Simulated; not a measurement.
# I(V) of V(100) / 2 layers LiH / V(100), part 2 of 2

How does V(100) / 2 layers LiH / V(100) conduct as the bias rises, and where does the voltage fall?

unnamed code; plane-wave DFT, PBE+D3(BJ), PAW files; relaxation of a short slab with its lowest layers held; PAW set soft_1 (the session's first sound run).

So far. Step 2 (Relaxation of a short slab): The largest force component on a free atom ends at 0.016 eV/Å, under the tolerance of 0.03, after 7 steps.

## Step 3: The bias sweep

This step: plane-wave DFT, PBE, PAW files; density and current solved under bias between two reservoirs (Landauer), middle relaxed in a short slab, bulk layers laid on; PAW set soft_1.

System of this step: V(100) / 2 layers LiH / V(100). The cell holds 35 atoms: 31 V, 2 H and 2 Li. Its edges and angles: a = 3.026 Å, b = 3.026 Å, c = 62.963 Å, α = 90.0°, β = 90.0°, γ = 90.0°. It derives from LiH and V. Regions: left lead, 16 atoms (16 V); barrier, 4 atoms (2 H and 2 Li); right lead, 15 atoms (15 V). Vacuum lies along c.

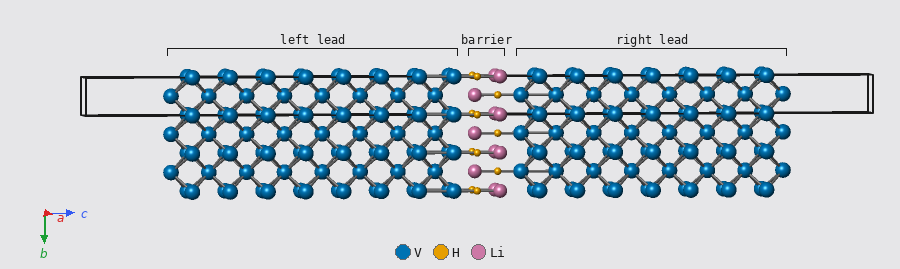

The cell of this step (vanadium blue, hydrogen orange, lithium pink). 1×3×1 cells are drawn. Some periodic images of atoms are drawn too.

The input, input.yaml:

```yaml
crystal:
  lattice:
    - [3.026, 0.0, 0.0]
    - [0.0, 3.026, 0.0]
    - [0.0, 0.0, 62.962930323]
  atoms:
    - { symbol: V, position: [0.5, 0.5, 0.1111765282] }
    - { symbol: V, position: [0.0, 0.0, 0.1352065407] }
    - { symbol: V, position: [0.5, 0.5, 0.1592365531] }
    - { symbol: V, position: [0.0, 0.0, 0.1832665656] }
    - { symbol: V, position: [0.5, 0.5, 0.2072965781] }
    - { symbol: V, position: [0.0, 0.0, 0.2313265905] }
    - { symbol: V, position: [0.5, 0.5, 0.255356603] }
    - { symbol: V, position: [0.0, 0.0, 0.2793866154] }
    - { symbol: V, position: [0.5, 0.5, 0.3034166279] }
    - { symbol: V, position: [0.0, 0.0, 0.3274466403] }
    - { symbol: V, position: [0.5, 0.5, 0.3514766528] }
    - { symbol: V, position: [0.0, 0.0, 0.3755066653] }
    - { symbol: V, position: [0.5, 0.5, 0.3995366777] }
    - { symbol: V, position: [0.0, 0.0, 0.4235666902] }
    - { symbol: V, position: [0.5, 0.5, 0.4467812242] }
    - { symbol: V, position: [0.0, 0.0, 0.4674764035] }
    - { symbol: H, position: [0.0, 0.0, 0.4970897252] }
    - { symbol: Li, position: [0.5, 0.5, 0.497157552] }
    - { symbol: H, position: [0.5, 0.5, 0.526320314] }
    - { symbol: Li, position: [0.0, 0.0, 0.5262580904] }
    - { symbol: V, position: [0.5, 0.5, 0.5559101732] }
    - { symbol: V, position: [0.0, 0.0, 0.5764333098] }
    - { symbol: V, position: [0.5, 0.5, 0.6004633223] }
    - { symbol: V, position: [0.0, 0.0, 0.6244933347] }
    - { symbol: V, position: [0.5, 0.5, 0.6485233472] }
    - { symbol: V, position: [0.0, 0.0, 0.6725533597] }
    - { symbol: V, position: [0.5, 0.5, 0.6965833721] }
    - { symbol: V, position: [0.0, 0.0, 0.7206133846] }
    - { symbol: V, position: [0.5, 0.5, 0.744643397] }
    - { symbol: V, position: [0.0, 0.0, 0.7686734095] }
    - { symbol: V, position: [0.5, 0.5, 0.7927034219] }
    - { symbol: V, position: [0.0, 0.0, 0.8167334344] }
    - { symbol: V, position: [0.5, 0.5, 0.8407634469] }
    - { symbol: V, position: [0.0, 0.0, 0.8647934593] }
    - { symbol: V, position: [0.5, 0.5, 0.8888234718] }
kpoints:
  mp_grid: { grid: [6, 6, 1] }
hamiltonian:
  xc: pbe
  pseudopotentials: { kind: paw, paw: { folder: soft_1 } }
scf:
  occupations: { method: fermi_dirac, width: 0.1 }
  max_iter: 80
output:
  current_voltage:
    leads: [[5, 7], [28, 30]]
    bias: [0.25, 0.5, 1.0]
    kmesh: [18, 18]
    de: 0.036
    electrode_ends: [15, 20]
  write_potential: true
  write_density: true
  volumetric_format: npy
  elf: true
```

Command:

```sh
dft run input.yaml --threads 4 --pin off --max-ram 15360MiB --backend cpu --events-out ev --progress --plain --runs-dir out
```

Numbers of over 12 decimals in the logs are rounded to 6 here.

What it wrote:

```text
[...]
Crystal: 35 atoms, lattice volume = 576.531 Å³
Basis set: ecut = 420 eV, 11115 PW (Γ)
Bands: 247, of which v1, the nominal top of the filled ones, is band 206 counted from 1 (205 counted from 0)
Symmetry: 8 space group operations
[...]
k-points: 10 of 36
[...]
SCF iter   1: F=—  HF=-90742.839877 eV  |F-HF|=—  |Δ(HF+E_count)|=         —  Δρ=9.81e-2  dr2=1.63e3  ethr=3.10e-3  ⟨swp⟩=9.2  Hψ=10471  notcnv=0
[...]
SCF iter  17: F=-90723.669907 eV  HF=-90723.669907 eV  |F-HF|=4.14e-8  |Δ(HF+E_count)|=   1.41e-8  Δρ=1.45e-6  dr2=4.49e-8  ethr=2.43e-11  ⟨swp⟩=25.1  Hψ=12668  notcnv=0
SCF 1 converged in 17 iterations: F = -90723.669907 eV  dr2 = 4.49e-8
[...]
bias +0 V, iteration  1: dr2 3.07e-1 eV, mean Fermi level 11.4373 eV
bias +0 V, iteration  2: dr2 3.64e-3 eV, mean Fermi level 11.4382 eV
bias +0 V, iteration  3: dr2 1.05e-3 eV, mean Fermi level 11.4366 eV
bias +0 V, iteration  4: dr2 1.20e-4 eV, mean Fermi level 11.4377 eV
bias +0 V, iteration  5: dr2 4.33e-5 eV, mean Fermi level 11.4377 eV
bias +0 V, iteration  6: dr2 7.05e-6 eV, mean Fermi level 11.4378 eV
bias +0 V, iteration  7: dr2 1.77e-7 eV, mean Fermi level 11.4379 eV
bias +0 V, iteration  8: dr2 1.80e-8 eV, mean Fermi level 11.4379 eV
bias +0.25 V, iteration  1: dr2 7.60e2 eV, mean Fermi level 11.4407 eV
bias +0.25 V, iteration  2: dr2 1.15e2 eV, mean Fermi level 11.4365 eV
bias +0.25 V, iteration  3: dr2 1.63e0 eV, mean Fermi level 11.4349 eV
bias +0.25 V, iteration  4: dr2 1.11e-2 eV, mean Fermi level 11.4367 eV
bias +0.25 V, iteration  5: dr2 5.37e-4 eV, mean Fermi level 11.4367 eV
bias +0.25 V, iteration  6: dr2 2.92e-5 eV, mean Fermi level 11.4366 eV
bias +0.25 V, iteration  7: dr2 3.62e-5 eV, mean Fermi level 11.4366 eV
bias +0.25 V, iteration  8: dr2 1.38e-6 eV, mean Fermi level 11.4366 eV
bias +0.25 V, iteration  9: dr2 2.57e-7 eV, mean Fermi level 11.4366 eV
bias +0.25 V, iteration 10: dr2 5.29e-8 eV, mean Fermi level 11.4366 eV
bias +0.5 V, iteration  1: dr2 1.87e-1 eV, mean Fermi level 11.4352 eV
bias +0.5 V, iteration  2: dr2 8.73e-3 eV, mean Fermi level 11.4349 eV
bias +0.5 V, iteration  3: dr2 2.32e-3 eV, mean Fermi level 11.4345 eV
bias +0.5 V, iteration  4: dr2 8.10e-5 eV, mean Fermi level 11.4345 eV
bias +0.5 V, iteration  5: dr2 5.14e-5 eV, mean Fermi level 11.4344 eV
bias +0.5 V, iteration  6: dr2 1.71e-5 eV, mean Fermi level 11.4345 eV
bias +0.5 V, iteration  7: dr2 3.98e-7 eV, mean Fermi level 11.4345 eV
bias +0.5 V, iteration  8: dr2 5.38e-7 eV, mean Fermi level 11.4345 eV
bias +0.5 V, iteration  9: dr2 4.27e-8 eV, mean Fermi level 11.4345 eV
bias +1 V, iteration  1: dr2 2.83e0 eV, mean Fermi level 11.4291 eV
bias +1 V, iteration  2: dr2 1.75e-1 eV, mean Fermi level 11.4281 eV
bias +1 V, iteration  3: dr2 1.94e-1 eV, mean Fermi level 11.4281 eV
bias +1 V, iteration  4: dr2 4.13e-3 eV, mean Fermi level 11.4285 eV
bias +1 V, iteration  5: dr2 3.16e-3 eV, mean Fermi level 11.4282 eV
bias +1 V, iteration  6: dr2 8.22e-4 eV, mean Fermi level 11.4282 eV
bias +1 V, iteration  7: dr2 1.24e-4 eV, mean Fermi level 11.4283 eV
bias +1 V, iteration  8: dr2 1.83e-5 eV, mean Fermi level 11.4282 eV
bias +1 V, iteration  9: dr2 5.94e-6 eV, mean Fermi level 11.4282 eV
bias +1 V, iteration 10: dr2 7.19e-7 eV, mean Fermi level 11.4282 eV
bias +1 V, iteration 11: dr2 4.15e-8 eV, mean Fermi level 11.4282 eV
transmission: 176 of 1760 steps passed
transmission: 352 of 1760 steps passed
[...]
transmission: 1760 of 1760 steps passed
[...]
SCF converged after 17 iterations
Free energy (F): -90723.669907 eV
[...]
Internal energy: -90721.912800 eV  (E = F + TS)
E sigma→0 (E₀):  -90722.791353 eV
Entropy (-TS):   -1.757106 eV (-50.203 meV/atom)
Fermi energy:    11.433144 eV
[...]
--- Band table (eV; the first three rows and the last of 10) ---
  k-point 0: bands = [... 202 lower, 11.8481, 11.8517, 11.8890, 11.8890, 11.9100, 11.9100, 11.9293, 11.9330, ... 37 higher]
  k-point 1: bands = [... 202 lower, 11.6711, 11.6838, 11.7112, 11.7636, 11.7676, 11.7862, 11.8073, 11.8875, ... 37 higher]
  k-point 2: bands = [... 202 lower, 11.5448, 11.5564, 11.6259, 11.6475, 11.6565, 11.6723, 11.6749, 11.6997, ... 37 higher]
  k-point 9: bands = [... 202 lower, 11.1297, 11.2467, 11.2467, 11.5363, 11.5363, 11.6616, 11.6616, 11.9581, ... 37 higher]
--- Current–voltage curve ---
  leads      : [5, 7] from 7.00 to 26.67 and [28, 30] from 36.29 to 55.96 Å, reservoirs outside 19.52 and 43.45
  electrodes : end at 29.43 and 35.00 Å
  density    : 484 bands, filled at a thermal energy of 1.000e-1 eV; current at 300 K
  bias (V)   current (A)   every other point   every other energy   edges, levels   drop (V)   electrons moved   misfit (meV)   iterations
        +0      0.0000e0            0.0000e0             0.0000e0        0.0000e0     +0.000            0.00e0           34.0   8
     +0.25     1.5323e-6           1.5491e-6            1.5296e-6       2.7605e-8     +0.241           3.74e-3           34.7   10
      +0.5     2.7547e-6           2.4250e-6            2.7425e-6       8.2038e-8     +0.481           8.15e-3           35.8   9
        +1     3.2547e-6           3.8193e-6            3.2921e-6       1.0093e-7     +0.977           2.00e-2           35.6   11
  At 0 V the conductance is 6.9009e-6 S, 7.5364e13 S/m².
```

It took 42 min on 4 threads of Arm Neoverse V1, shared host; peak memory 6.8 GiB.

In the SCF lines HF is the Harris–Foulkes energy and dr2 the Hartree energy of the density residual, in eV; the loop may stop once dr2 is under the threshold and the program's other checks hold. Hψ counts applications of the Hamiltonian.

Numbers from this step:

- free energy: -90723.6699 eV
- energy at zero smearing: -90722.7914 eV
- Fermi energy: 11.43 eV
- conductance at 0 V: 7.54e13 S/m²
- conductance at 0 V per cell: 0.08907 G₀
- current at 0.25 V: 1.53e-6 A
- voltage drop at 0.25 V: 0.2412 V
- current at 0.5 V: 2.75e-6 A
- voltage drop at 0.5 V: 0.4805 V
- current at 1 V: 3.25e-6 A
- voltage drop at 1 V: 0.9766 V
- cell area: 9.157 Å²
- I/V at the lowest positive bias, per cell: 0.07911 G₀

Cell area 9.157 Å². Current through one cell, I against bias:

```csv
bias (V),"current through one cell, I (μA)"
0.000,0
0.250,1.53
0.500,2.75
1.000,3.25
```

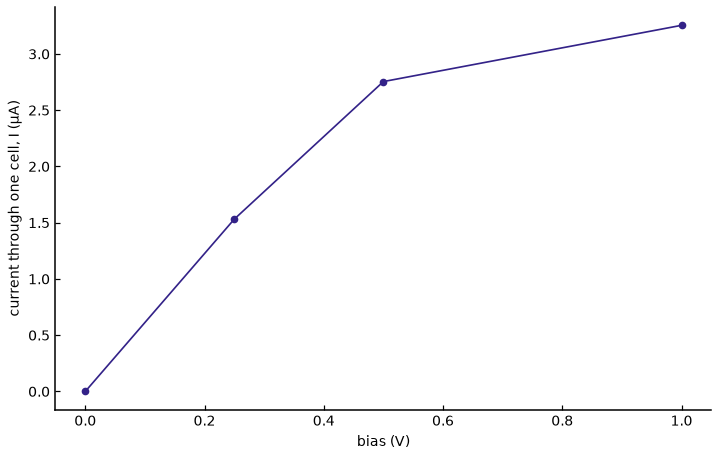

Current through one cell, I against bias.

Curves for up to five of the biases; the window between the two Fermi levels is ±V/2. Transmission per spin, zone mean against energy, zero at the mean Fermi level; read off at these points:

```
energy (eV)     0 V  0.25 V   0.5 V     1 V
      -0.60       -       -       -  0.0224
      -0.40       -       -  0.0354  0.0472
      -0.20  0.0774  0.0573  0.0550  0.0419
      -0.14   0.107  0.0675  0.0789  0.0361
      -0.04  0.0983  0.0783  0.0614  0.0358
       0.00  0.0809  0.0986  0.0682  0.0395
       0.07   0.106  0.0717  0.0887  0.0304
       0.11  0.0886  0.0723  0.0839  0.0597
       0.20   0.119  0.0876  0.0862  0.0417
       0.25   0.106  0.0967  0.0773  0.0532
       0.36       -   0.102  0.0660  0.0396
       0.40       -       -  0.0649  0.0414
       0.60       -       -       -  0.0426
```

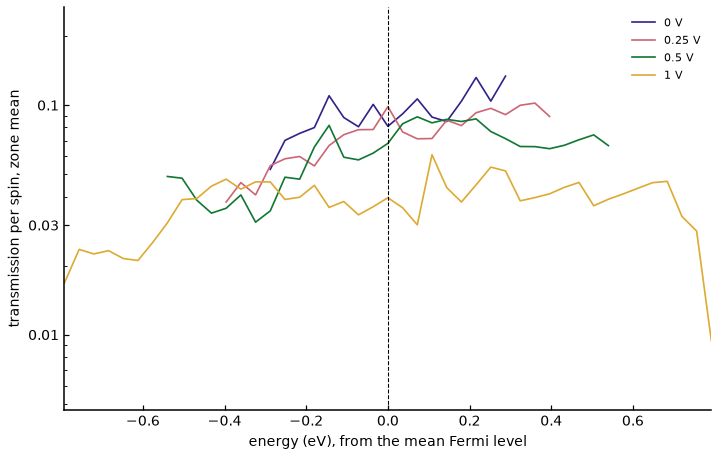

Transmission per spin, zone mean against energy.

Table of open channels of the leads at 0 V, zone mean by energy, zero at the Fermi level:

```
energy (eV)  channels left  channels right
     -0.288           2.77            2.80
     -0.252           2.98            2.98
     -0.216           2.95            2.92
     -0.180           2.82            2.82
     -0.144           2.79            2.80
     -0.108           2.77            2.75
     -0.072           2.61            2.61
     -0.036           2.50            2.50
      0.000           2.44            2.44
      0.036           2.39            2.42
      0.072           2.33            2.33
      0.108           2.19            2.22
      0.144           2.10            2.10
      0.180           2.05            2.05
      0.216           1.98            2.01
      0.252           1.84            1.84
      0.288           1.71            1.71
```

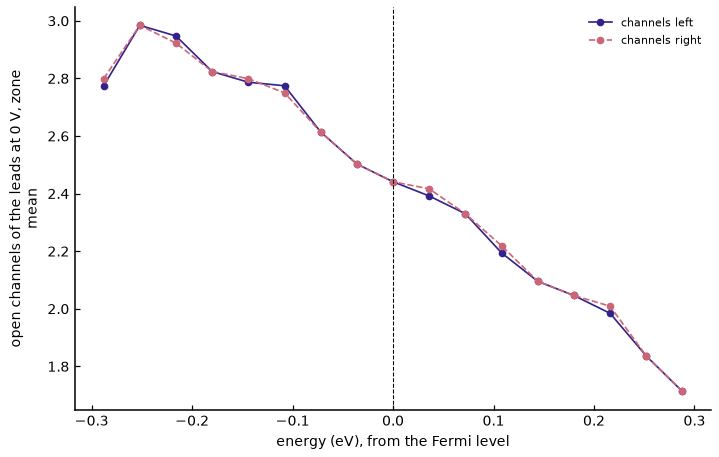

Open channels of the leads at 0 V, zone mean, plotted against energy.

Table of Hartree potential energy less that at 0 V, planar mean by z:

| z (Å) | 0.25 V (eV) | 0.5 V (eV) | 1 V (eV) |
| --- | --- | --- | --- |
| 0 | -0.00106 | -0.00227 | -0.00661 |
| 5 | 0.121 | 0.242 | 0.482 |
| 10 | 0.124 | 0.246 | 0.490 |
| 15 | 0.122 | 0.243 | 0.486 |
| 20 | 0.120 | 0.237 | 0.474 |
| 25 | 0.120 | 0.237 | 0.476 |
| 30 | 0.0932 | 0.203 | 0.471 |
| 35 | -0.111 | -0.218 | -0.476 |
| 40 | -0.123 | -0.247 | -0.504 |
| 45 | -0.125 | -0.250 | -0.505 |
| 50 | -0.126 | -0.252 | -0.508 |
| 55 | -0.126 | -0.254 | -0.510 |
| 60 | -0.0787 | -0.158 | -0.318 |

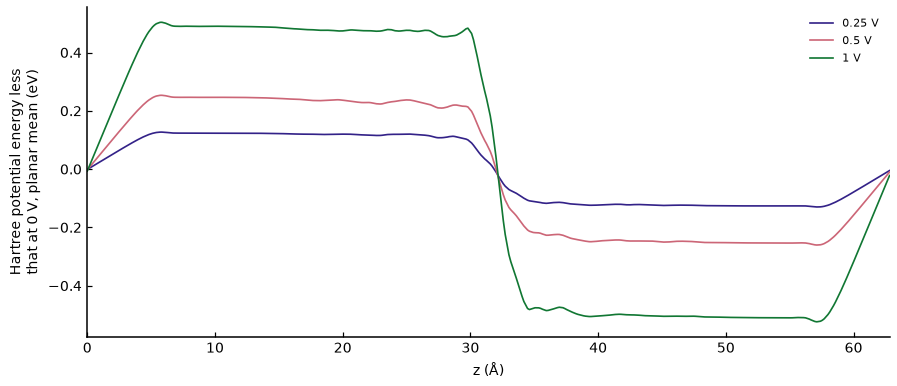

Hartree potential energy less that at 0 V, planar mean against z.

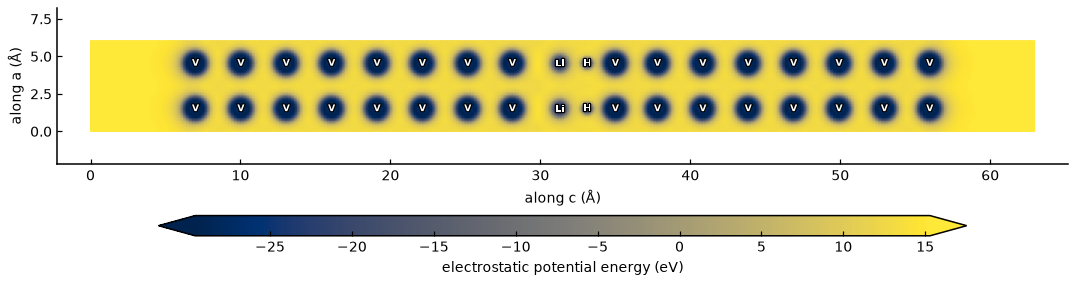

Electrostatic potential energy in the ca plane at fractional y = 0.500, with atoms of V and Li and H within 0.2 Å of it. With pseudopotentials it is smooth inside the atoms' cores, unlike the true potential.

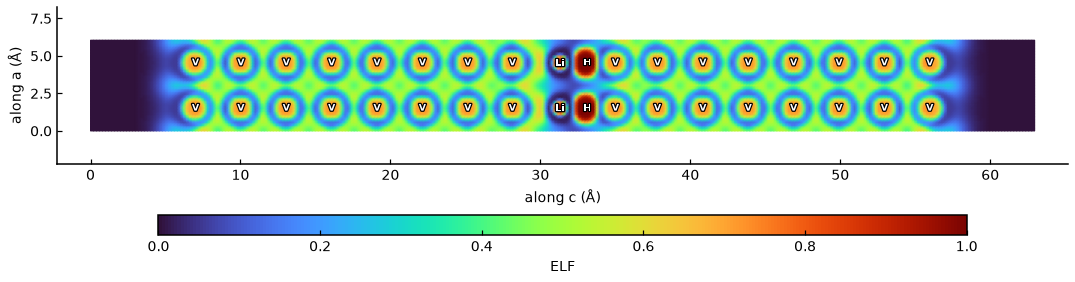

ELF in the ca plane at fractional y = 0.500, with atoms of V and Li and H within 0.2 Å of it. It is the smooth field of the valence electrons, not physical close to the nuclei.

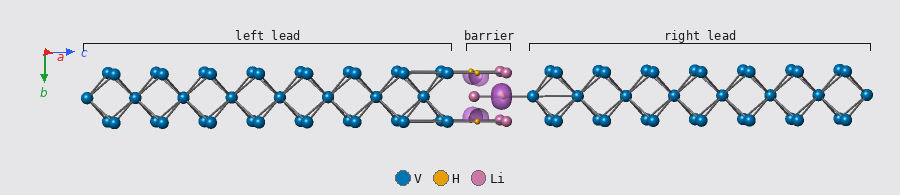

Surface of ELF = 0.85.

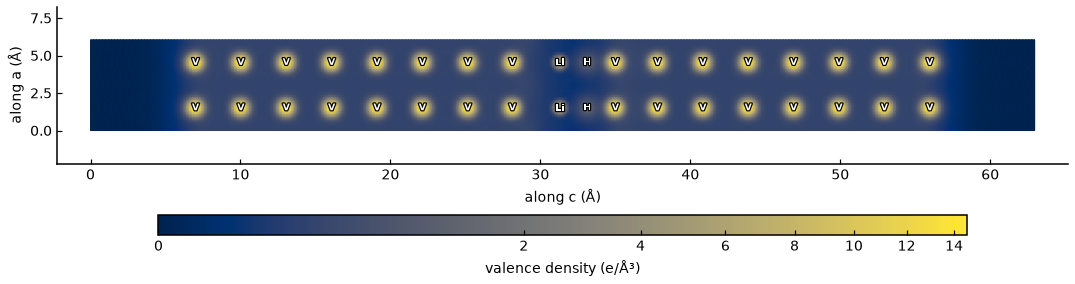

Valence density in the ca plane at fractional y = 0.500, with atoms of V and Li and H within 0.2 Å of it. It is the smooth field of the valence electrons, not physical close to the nuclei. The colour scale is stretched toward low values.

The biased cycles converged, and the potential of a lead differs from one period to the next by at most 36 meV, within some hundredths of an eV as wanted.

By hand: at 1 V the transmission averages 0.0422 per spin between −V/2 and V/2, so I ≈ G0 T V = 7.748×10⁻⁵ S × 0.0422 × 1 V = 3.3e-6 A, against 3.3e-6 A from the program's sum.

## Step 4: Slope of the curve

This step: plane-wave DFT, PBE, PAW files; density and current solved under bias between two reservoirs (Landauer), differences of the sweep; PAW set soft_1.

Table of dI/dV by differences by bias:

```
bias (V)  dI/dV by differences (G0 a cell)
   0.125                            0.0791
   0.375                            0.0631
   0.750                            0.0129
```

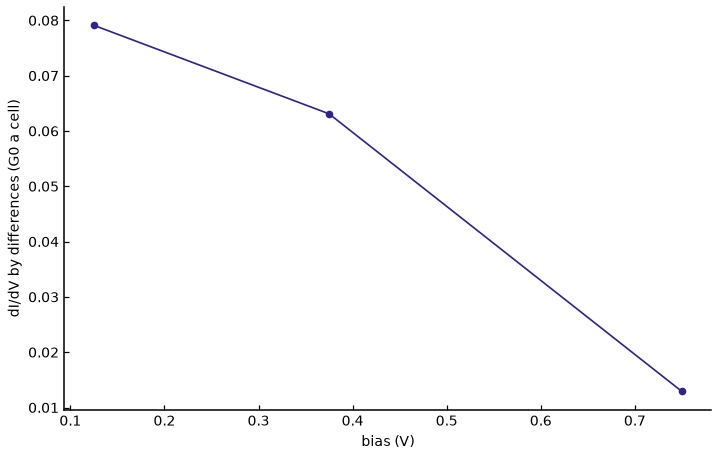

dI/dV by differences against bias.

## Step 5: What came out

| Item | Value |
| --- | --- |
| conductance at 0 V | 7.5e13 S/m² |
| current density at 0.25 V | 1.67e13 A/m² |
| current density at 0.5 V | 3.01e13 A/m² |
| current density at 1 V | 3.55e13 A/m² |
| voltage drop at 1 V | 0.977 V |

The junction passes 3.6e13 A/m² at 1 V and has a conductance of 7.5e13 S/m² at 0 V. With 0.089 G0 per surface cell the junction lies between tunnelling and contact. 97.7 % of the bias falls between the cuts in the two leads at 1 V, the rest at the reservoirs. I/V changes by a factor of 0.53 from 0.25 to 1 V: the curve is sublinear. On every other k-point the current differs by up to 17 % (at 1 V), so the mesh isn't converged. A semilocal functional makes the barrier's gap too small, which is expected to leave the current too high. The LiH is strained by 4.8 % in plane.

[Logs are printed without paths, hosts, clocks, repeated set-up lines and the standing remarks that a program may print on its own settings, such as how far it seeks lower states.]

[Hosts, paths, dates, database ids (printed as entryN), source tags and the programs' standing remarks are cut or masked in the printed files.]
